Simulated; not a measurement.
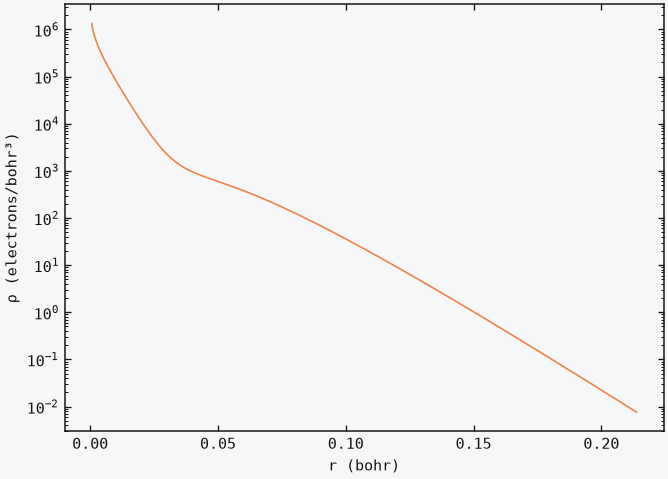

The polonium ion Po⁸¹⁺; electrons: [He] 2s1 (high spin). Computed with the in-house radial solver: scalar-relativistic Kohn-Sham, PBEsol, spin-polarised, spherical densities, finite nucleus.

```
Z 84
configuration [He] 2s1
relativity scalar-relativistic
functional pbe_sol,pbe_sol
spin polarised
nucleus finite rms 5.5628 fm
c 137.035999084
```

Launched within a batch that task.json describes:
```bash
python run_ks.py task.json out
```

The plot shows the electron density ρ(r) on a logarithmic scale.

Q: Read the plot.

Answer: The density falls from 1.3×10⁶ electrons/bohr³ at the inner end (r = 0.00060 bohr) to 0.001 at r = 0.239 bohr, a common measure of the size of an atom or ion. The highest occupied orbital, 2s up (⟨r⟩ = 0.0627 bohr, −26.30 keV), is also the most diffuse and sets the fall-off far out: over the last part drawn ln ρ falls by 78 per bohr, against 2√(−2ε) = 88 for the pure exponential.

Timing: the run behind this needed 0.06 s of wall time on one thread (processor not recorded).
